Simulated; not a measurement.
# Sn on Mg(0001), bridge start, 2x2 cell: photoemission fingerprints, part 4 of 5

Wanted: core-level shifts and unfolded surface bands for Sn on Mg(0001), bridge start, 2x2 cell.

DFT, PBE, plane-wave PAW, default files, scalar-relativistic (the session's first sound run).

So far, work function, upper face (eV): step 2 (the clean face) 3.76; step 3 (relaxing the atoms) 4.36; step 4 (bands by layer) 4.36.

### Step 5. With spin–orbit coupling

This step: DFT, PBE, plane-wave PAW, default files, with spin-orbit coupling.

Spin–orbit coupling splits and shifts levels of heavy atoms, so the bands are solved again with spinors.

Input file input.yaml:

```yaml
crystal:
  lattice:
    - [6.38, 0.0, 0.0]
    - [3.19, 5.5252420761, 0.0]
    - [0.0, 0.0, 24.835]
  atoms:
    - { symbol: Sn, position: [0.284047308, -0.0680645041, 0.7027813266] }
    - { symbol: Mg, position: [-0.0022679625, -0.0238109948, 0.6100574603] }
    - { symbol: Mg, position: [0.5260656012, -0.0237964106, 0.610052941] }
    - { symbol: Mg, position: [0.0252657581, 0.4494563653, 0.6308813526] }
    - { symbol: Mg, position: [0.500614032, 0.4987765395, 0.6243384247] }
    - { symbol: Mg, position: [0.830830252, 0.3363956497, 0.5134649938] }
    - { symbol: Mg, position: [0.3327756785, 0.336391851, 0.5134639744] }
    - { symbol: Mg, position: [0.8377758266, 0.824464045, 0.5089602593] }
    - { symbol: Mg, position: [0.3342431969, 0.8315109046, 0.5088725888] }
    - { symbol: Mg, position: [0.0, 0.0, 0.406482786] }
    - { symbol: Mg, position: [0.5, 0.0, 0.406482786] }
    - { symbol: Mg, position: [0.0, 0.5, 0.406482786] }
    - { symbol: Mg, position: [0.5, 0.5, 0.406482786] }
    - { symbol: Mg, position: [0.833333333, 0.333333333, 0.301993155] }
    - { symbol: Mg, position: [0.333333333, 0.333333333, 0.301993155] }
    - { symbol: Mg, position: [0.833333333, 0.833333333, 0.301993155] }
    - { symbol: Mg, position: [0.333333333, 0.833333333, 0.301993155] }
kpoints:
  mp_grid: { grid: [6, 6, 1] }
  band_path:
    path:
      - [0.6666666666667, 0.3333333333333, 0.0]
      - [0.0, 0.0, 0.0]
      - [0.5, 0.0, 0.0]
      - [0.6666666666667, 0.3333333333333, 0.0]
    npoints: 20
scf:
  occupations: { method: fermi_dirac, width: 0.05 }
  n_extra_bands: 50
hamiltonian:
  xc: pbe
  pseudopotentials: { kind: paw_fr }
output:
  forces: true
  write_potential: true
  volumetric_format: []
  fatbands: true
efield:
  axis: 3
  dipole_correction: true
magnetization:
  noncollinear: true
  spin_orbit: true
```

Run with:

```console
$ dft run input.yaml --threads 8 --pin off --max-ram 20480MiB --backend cpu --events-out ev --progress --plain --runs-dir out
```

Numbers of over 12 decimals in the logs are rounded to 6 here.

The log of the run:

```text
[...]
non-collinear run that drives no moment, with spin-orbit: no starting moment large enough to seed its density (crystal.atoms[].spin), no starting occupations that ask for one, no magnetisation constraint and no magnetic field, so the semilocal B_xc is pinned to zero
Crystal: 17 atoms, lattice volume = 875.460 Å³
Basis set: ecut = 420 eV, 17255 PW (Γ), exchange–correlation on 90×90×360 points (8 copies of the dense FFT grid, shifted against one another)
Bands: 224, of which v1, the nominal top of the filled ones, is band 174 counted from 1 (173 counted from 0)
Symmetry: 1 space group operations + 1 with time reversal
[...]
k-points: 20 of 36 (time reversal used)
Projection manifold: j_resolved (fully-relativistic pseudo-atomic orbitals)
[...]
SCF iter   1: F=—  HF=-36805.762265 eV  |F-HF|=—  |Δ(HF+E_count)|=         —  Δρ=1.08e-2  dr2=5.59e0  dr2_m=0.00e0 (ungated)  ethr=3.10e-3  |M|=0.00e0 ∫|m|=0.00e0 μB  |m|>n=0.0e0 m-floor=0.0e0 τ_xc=0.0e0  β_m=1.00  p=0.000 e·Å  D=5.11e-9 V/Å  ΔV_dip=-0.00 eV  dr2_dipole=1.72e0  V_vac-E_F(+/−)=4.83/4.83 eV  ⟨swp⟩=10.8  Hψ=24633  notcnv=0  defer=558
[...]
spin=Noncollinear: LDOS preconditioning applied to the charge; magnetization (m_x, m_y, m_z) channels mix plain (no charge-response kernel on spin).
SCF iter   2: F=—  HF=-36805.068036 eV  |F-HF|=—  |Δ(HF+E_count)|=   6.94e-1  Δρ=3.31e-3  dr2=1.69e-1  dr2_m=0.00e0 (ungated)  ethr=3.10e-3  |M|=0.00e0 ∫|m|=0.00e0 μB  |m|>n=0.0e0 m-floor=0.0e0 τ_xc=0.0e0  β_m=0.98  p=-0.179 e·Å  D=-3.71e-2 V/Å  ΔV_dip=0.92 eV  dr2_dipole=4.32e-2  V_vac-E_F(+/−)=4.53/3.61 eV  ⟨swp⟩=2.5  Hψ=5644  notcnv=0  defer=658
[...]
SCF iter   8: F=-36805.089843 eV  HF=-36805.089843 eV  |F-HF|=2.94e-8  |Δ(HF+E_count)|=   6.94e-8  Δρ=2.16e-6  dr2=6.74e-8  dr2_m=0.00e0 (ungated)  ethr=5.75e-11  |M|=0.00e0 ∫|m|=0.00e0 μB  |m|>n=0.0e0 m-floor=0.0e0 τ_xc=0.0e0  p=-0.116 e·Å  D=-2.41e-2 V/Å  ΔV_dip=0.60 eV  dr2_dipole=6.57e-9  V_vac-E_F(+/−)=4.36/3.76 eV  ⟨swp⟩=23.1  Hψ=38178  notcnv=0
SCF 1 converged in 8 iterations: F = -36805.089843 eV  dr2 = 6.74e-8
[...]
SCF converged after 8 iterations
Magnetization: |M| = 0.0000 μB,  M = (+0.0000, +0.0000, +0.0000) μB
Absolute magnetization: 0.0000 μB (∫|m|)
  site 0: m = (+0.0000, +0.0000, +0.0000) μB, |m| = 0.0000 μB  (R = 1.18 Å)
  site 1: m = (+0.0000, +0.0000, +0.0000) μB, |m| = 0.0000 μB  (R = 1.18 Å)
  site 2: m = (+0.0000, +0.0000, +0.0000) μB, |m| = 0.0000 μB  (R = 1.18 Å)
  site 3: m = (+0.0000, +0.0000, +0.0000) μB, |m| = 0.0000 μB  (R = 1.30 Å)
  site 4: m = (+0.0000, +0.0000, +0.0000) μB, |m| = 0.0000 μB  (R = 1.27 Å)
  site 5: m = (+0.0000, +0.0000, +0.0000) μB, |m| = 0.0000 μB  (R = 1.29 Å)
  site 6: m = (+0.0000, +0.0000, +0.0000) μB, |m| = 0.0000 μB  (R = 1.29 Å)
  site 7: m = (+0.0000, +0.0000, +0.0000) μB, |m| = 0.0000 μB  (R = 1.26 Å)
  site 8: m = (+0.0000, +0.0000, +0.0000) μB, |m| = 0.0000 μB  (R = 1.29 Å)
  site 9: m = (+0.0000, +0.0000, +0.0000) μB, |m| = 0.0000 μB  (R = 1.30 Å)
  site 10: m = (+0.0000, +0.0000, +0.0000) μB, |m| = 0.0000 μB  (R = 1.30 Å)
  site 11: m = (+0.0000, +0.0000, +0.0000) μB, |m| = 0.0000 μB  (R = 1.28 Å)
  site 12: m = (+0.0000, +0.0000, +0.0000) μB, |m| = 0.0000 μB  (R = 1.29 Å)
  site 13: m = (+0.0000, +0.0000, +0.0000) μB, |m| = 0.0000 μB  (R = 1.31 Å)
  site 14: m = (+0.0000, +0.0000, +0.0000) μB, |m| = 0.0000 μB  (R = 1.31 Å)
  site 15: m = (+0.0000, +0.0000, +0.0000) μB, |m| = 0.0000 μB  (R = 1.31 Å)
  site 16: m = (+0.0000, +0.0000, +0.0000) μB, |m| = 0.0000 μB  (R = 1.31 Å)
Free energy (F): -36805.089843 eV
[...]
Internal energy: -36805.022774 eV  (E = F + TS)
E sigma→0 (E₀):  -36805.056309 eV
Entropy (-TS):   -0.067069 eV (-3.945 meV/atom)
Fermi energy:    0.484830 eV
Dipole field:    D = -0.024011 V/Å  (p = -0.116167 e·Å, saw-weighted, corrected)
Work function:   Φ+ = 4.3611 eV   Φ− = 3.7647 eV
[...]
--- Forces (eV/Å), atoms counted from 1 ---
  atom   1  Sn    -0.00003159     0.00268481    -0.00273986
  atom   2  Mg     0.00236902    -0.00059800     0.00297863
  atom   3  Mg    -0.00227950    -0.00072529     0.00299677
  atom   4  Mg     0.00005166     0.00079076    -0.00274746
  atom   5  Mg    -0.00006815    -0.00399624    -0.00369347
  atom   6  Mg     0.00067043    -0.00131610     0.00053046
  atom   7  Mg    -0.00064571    -0.00124194     0.00048576
  atom   8  Mg    -0.00012212     0.00380467     0.00027148
  atom   9  Mg     0.00003998     0.00079203     0.00284165
  atom  10  Mg    -0.06819391     0.06894781     0.00984291
  atom  11  Mg     0.06821064     0.06892199     0.00985146
  atom  12  Mg    -0.00000211    -0.03976104     0.06913317
  atom  13  Mg     0.00000092    -0.10947714     0.07252266
  atom  14  Mg    -0.00072114     0.02187738    -0.02584188
  atom  15  Mg     0.00072300     0.02188297    -0.02584024
  atom  16  Mg     0.00000580    -0.01083531    -0.04170784
  atom  17  Mg    -0.00000540    -0.02175461    -0.06887646
  max |Σ_I F_I| component: 7.74e-6 eV/Å
--- Band table (eV; the first three rows and the last of 20) ---
  k-point 0: bands = [... 170 lower, -0.4981, -0.4981, -0.2898, -0.2898, -0.0710, -0.0710, 0.0500, 0.0500, ... 46 higher]
  k-point 1: bands = [... 170 lower, -0.2169, -0.2117, 0.0456, 0.0576, 0.1896, 0.1919, 0.3763, 0.3793, ... 46 higher]
  k-point 2: bands = [... 170 lower, 0.4556, 0.4590, 0.5744, 0.5777, 0.7400, 0.7580, 0.8326, 0.8568, ... 46 higher]
  k-point 19: bands = [... 170 lower, 0.4047, 0.4047, 0.5773, 0.5773, 0.9181, 0.9181, 1.5910, 1.5910, ... 46 higher]
```

Elapsed: 23 min, on 8 threads of Arm Neoverse V2, shared host; peak memory 18 GiB.

Numbers from this step:

```yaml
free_energy: -36805.0898 eV
energy_at_zero_smearing: -36805.0563 eV
smearing_term_ts: 0.06707 eV
fermi_energy: 0.4848 eV
work_function_upper_face: 4.362 eV
```

The electronic bands at the labelled points (eV, zero at the Fermi level; # counts the bands kept):

| point | #27 | #28 | #29 | #30 | #31 | #32 | #33 | #34 |
| --- | --- | --- | --- | --- | --- | --- | --- | --- |
| K | -0.13 | -0.12 | -0.05 | -0.04 | 0.20 | 0.24 | 0.40 | 0.41 |
| Γ | -0.98 | -0.98 | -0.78 | -0.78 | -0.56 | -0.56 | -0.43 | -0.43 |
| M | -0.08 | -0.08 | 0.09 | 0.09 | 0.43 | 0.43 | 1.11 | 1.11 |
| K | -0.13 | -0.12 | -0.05 | -0.04 | 0.20 | 0.24 | 0.40 | 0.41 |

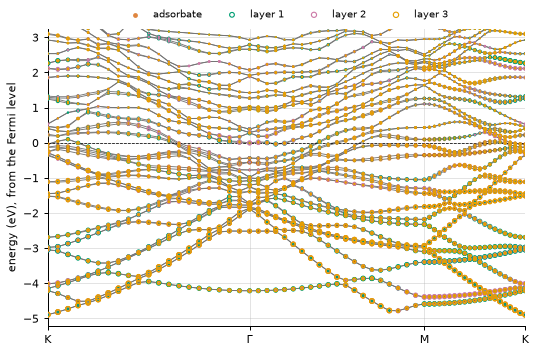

Electronic bands along the path; dots are coloured as in the legend, and their area grows with the weight.

The two runs compared:

```csv
quantity,this run,base run,difference
"work function, upper face (eV)",4.362,4.3579,0.00410
"work function, lower face (eV)",3.7643,3.7641,2.0e-4
```

Of the bands kept, 10 cross the Fermi level on this path (spinor bands, one electron each).

### Step 6. Core holes

This step: DFT, PBE, plane-wave PAW, default files, scalar-relativistic.

XPS shifts tell sites apart. Each chosen atom gets a core hole in a self-consistent pass of its own.

Input file input.yaml:

```yaml
crystal:
  lattice:
    - [6.38, 0.0, 0.0]
    - [3.19, 5.5252420761, 0.0]
    - [0.0, 0.0, 24.835]
  atoms:
    - { symbol: Sn_h, position: [0.284047308, -0.0680645041, 0.7027813266] }
    - { symbol: Mg, position: [-0.0022679625, -0.0238109948, 0.6100574603] }
    - { symbol: Mg_h, position: [0.5260656012, -0.0237964106, 0.610052941] }
    - { symbol: Mg_h, position: [0.0252657581, 0.4494563653, 0.6308813526] }
    - { symbol: Mg, position: [0.500614032, 0.4987765395, 0.6243384247] }
    - { symbol: Mg, position: [0.830830252, 0.3363956497, 0.5134649938] }
    - { symbol: Mg, position: [0.3327756785, 0.336391851, 0.5134639744] }
    - { symbol: Mg, position: [0.8377758266, 0.824464045, 0.5089602593] }
    - { symbol: Mg, position: [0.3342431969, 0.8315109046, 0.5088725888] }
    - { symbol: Mg_h, position: [0.0, 0.0, 0.406482786] }
    - { symbol: Mg, position: [0.5, 0.0, 0.406482786] }
    - { symbol: Mg, position: [0.0, 0.5, 0.406482786] }
    - { symbol: Mg, position: [0.5, 0.5, 0.406482786] }
    - { symbol: Mg, position: [0.833333333, 0.333333333, 0.301993155] }
    - { symbol: Mg, position: [0.333333333, 0.333333333, 0.301993155] }
    - { symbol: Mg, position: [0.833333333, 0.833333333, 0.301993155] }
    - { symbol: Mg, position: [0.333333333, 0.833333333, 0.301993155] }
kpoints:
  mp_grid: { grid: [6, 6, 1] }
scf:
  occupations: { method: fermi_dirac, width: 0.05 }
  n_extra_bands: 14
hamiltonian:
  xc: pbe
  pseudopotentials: { kind: paw }
output:
  forces: true
  write_potential: true
  volumetric_format: []
  core_levels:
    shells: { Sn_h: "3d", Mg_h: "2p" }
    counted_from: fermi_level
    add_spin: always
efield:
  axis: 3
  dipole_correction: true
```

The log of the run:

```text
[...]
Crystal: 17 atoms, lattice volume = 875.460 Å³
Basis set: ecut = 420 eV, 17255 PW (Γ), exchange–correlation on 90×90×360 points (8 copies of the dense FFT grid, shifted against one another)
Bands: 101, of which v1, the nominal top of the filled ones, is band 87 counted from 1 (86 counted from 0)
Symmetry: 1 space group operations
[...]
k-points: 20 of 36 (time reversal used)
[...]
SCF iter   1: F=—  HF=-36802.334101 eV  |F-HF|=—  |Δ(HF+E_count)|=         —  Δρ=1.95e-3  dr2=1.58e0  ethr=1.77e-3  p=-0.148 e·Å  D=-3.05e-2 V/Å  ΔV_dip=0.76 eV  dr2_dipole=9.94e-1  V_vac-E_F(+/−)=4.50/3.74 eV  ⟨swp⟩=12.9  Hψ=10307  notcnv=0  defer=18
[...]
SCF iter   7: F=-36802.281633 eV  HF=-36802.281633 eV  |F-HF|=1.23e-8  |Δ(HF+E_count)|=   2.24e-7  Δρ=1.24e-6  dr2=2.36e-8  ethr=5.75e-11  p=-0.116 e·Å  D=-2.39e-2 V/Å  ΔV_dip=0.59 eV  dr2_dipole=5.03e-10  V_vac-E_F(+/−)=4.36/3.76 eV  ⟨swp⟩=22.9  Hψ=14583  notcnv=0
SCF 1 converged in 7 iterations: F = -36802.281633 eV  dr2 = 2.36e-8
[...]
── core hole 1/4: 3d of Sn_h 0 ──
── 3d of Sn_h 0: 483.760 eV over the cell without the hole, in 10 iterations ──
── core hole 2/4: 2p of Mg_h 2 ──
── 2p of Mg_h 2: 49.706 eV over the cell without the hole, in 10 iterations ──
── core hole 3/4: 2p of Mg_h 3 ──
── 2p of Mg_h 3: 50.166 eV over the cell without the hole, in 11 iterations ──
── core hole 4/4: 2p of Mg_h 9 ──
── 2p of Mg_h 9: 49.744 eV over the cell without the hole, in 10 iterations ──
SCF converged after 7 iterations
Free energy (F): -36802.281633 eV
[...]
Internal energy: -36802.213820 eV  (E = F + TS)
E sigma→0 (E₀):  -36802.247726 eV
Entropy (-TS):   -0.067813 eV (-3.989 meV/atom)
Fermi energy:    0.485958 eV
Dipole field:    D = -0.023889 V/Å  (p = -0.115577 e·Å, saw-weighted, corrected)
Work function:   Φ+ = 4.3577 eV   Φ− = 3.7643 eV
[...]
--- Forces (eV/Å), atoms counted from 1 ---
  atom   1  Sn_h    -0.00003466     0.00288044    -0.00452797
  atom   2  Mg       0.00104877    -0.00076284     0.00104035
  atom   3  Mg_h    -0.00095788    -0.00088965     0.00105477
  atom   4  Mg_h     0.00005149    -0.00146535     0.00139086
  atom   5  Mg      -0.00006849    -0.00225996    -0.00136684
  atom   6  Mg       0.00009632    -0.00076444    -0.00016640
  atom   7  Mg      -0.00007178    -0.00069076    -0.00021108
  atom   8  Mg      -0.00012261     0.00331057     0.00109205
  atom   9  Mg       0.00004041     0.00038565     0.00105905
  atom  10  Mg_h    -0.06929857     0.06957058     0.00978678
  atom  11  Mg       0.06931533     0.06954448     0.00979549
  atom  12  Mg      -0.00000225    -0.03940879     0.06899181
  atom  13  Mg       0.00000101    -0.11076136     0.07251896
  atom  14  Mg      -0.00103591     0.02227181    -0.02511139
  atom  15  Mg       0.00103775     0.02227715    -0.02510973
  atom  16  Mg       0.00000578    -0.01086788    -0.04145545
  atom  17  Mg      -0.00000545    -0.02236746    -0.06882460
  max |Σ_I F_I| component: 4.33e-5 eV/Å
--- Band table (eV; the first three rows and the last of 20) ---
  k-point 0: bands = [... 83 lower, -0.5903, -0.5160, -0.4960, -0.2834, -0.0542, 0.0324, 0.4771, 0.7680, ... 10 higher]
  k-point 1: bands = [... 83 lower, -0.3488, -0.2529, -0.2153, 0.0553, 0.1890, 0.3778, 0.7510, 0.9965, ... 10 higher]
  k-point 2: bands = [... 83 lower, -0.4091, 0.0139, 0.4615, 0.5780, 0.7653, 0.8285, 1.3867, 1.5260, ... 10 higher]
  k-point 19: bands = [... 83 lower, -0.5671, 0.1396, 0.4110, 0.5686, 0.9198, 1.6017, 1.7371, 2.1217, ... 10 higher]
--- Core levels from the Fermi level (as output.core_levels.counted_from types it; a hole's nearest image at 6.4 Å) ---
  the holes have spin, as output.core_levels.add_spin types it
  atom         alike  shell      binding/eV   shift/eV difference/eV images/eV   SCF
  Sn_h 0           1     3d         483.760     +0.000       483.760         –    10
  Mg_h 2           1     2p          49.706     +0.000        49.706         –    10
  Mg_h 3           1     2p          50.166     +0.460        50.166         –    11
  Mg_h 9           1     2p          49.744     +0.038        49.744         –    10
  the dataset of Sn_h with a 3d hole: scattering error 0.004 eV; free atom: scalar-relativistic, large and small components
  the two lines of Sn_h's 3d: 3d3/2 +5.041 eV and 3d5/2 -3.361 eV off its levels, 2 : 3 in strength
  the dataset of Mg_h with a 2p hole: scattering error 0.005 eV (0.000 eV in the local channel); free atom: scalar-relativistic, large and small components
  the two lines of Mg_h's 2p: 2p1/2 +0.179 eV and 2p3/2 -0.090 eV off its levels, 1 : 2 in strength
```

Run time: 4.2 min. Hardware: 8 threads; peak memory 4.8 GiB.

This step gave:

- free energy: -36802.2816 eV
- energy at zero smearing: -36802.2477 eV
- smearing term TS: 0.06781 eV
- Fermi energy: 0.4860 eV
- work function, upper face: 4.358 eV

Each level is the free energy with the hole less that without it. The electron goes to the Fermi level, so the difference is a binding energy from E_F. The hole's nearest image is 6.4 Å away.

```
atom     region  shell  level (eV)  shift (eV)     j lines (eV)  doubts
 Sn1  adsorbate     3d      483.76           -  488.80 / 480.40       -
 Mg3    layer 1     2p       49.71       -0.04    49.89 / 49.62       -
 Mg4    layer 1     2p       50.17       +0.42    50.34 / 50.08       -
Mg10    layer 3     2p       49.74       +0.00    49.92 / 49.65       -
```

Levels of p, d and f shells are means over their two j lines, weighted by degeneracy; the splitting comes from the atom's own solve. Shifts count from the last listed atom of each element.

The Mg 2p lines of the listed atoms alone (other atoms of the cell aren't counted), as Gaussians 0.3 eV wide, no depth weighting. The intensity by Mg 2p level; read off at these points:

```csv
Mg 2p level (eV),intensity (%)
49.00,5.0e-4
49.20,0.313
49.40,17.7
49.60,93.1
49.66,100.0
49.80,79.8
50.00,77.5
50.20,45.3
50.40,23.5
50.60,3.22
50.80,0.0403
51.00,0
```

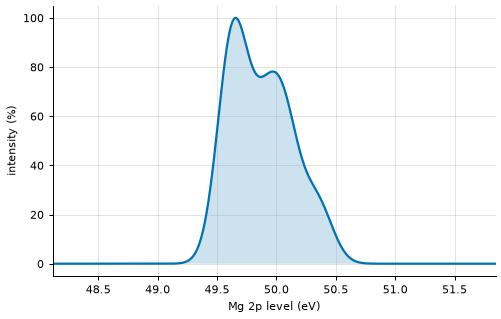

Intensity, plotted against Mg 2p level.

(Continued in part 5 of 5.)

[Logs are printed without paths, hosts, clocks, repeated set-up lines and the standing remarks that a program may print on its own settings, such as how far it seeks lower states.]

[Hosts, paths, dates, database ids (printed as entryN), source tags and the programs' standing remarks are cut or masked in the printed files.]

[Maps of the electrostatic potential energy from the program leave out the sawtooth potential of an applied field or a dipole correction, so their vacuum need not be flat; work functions include it.]
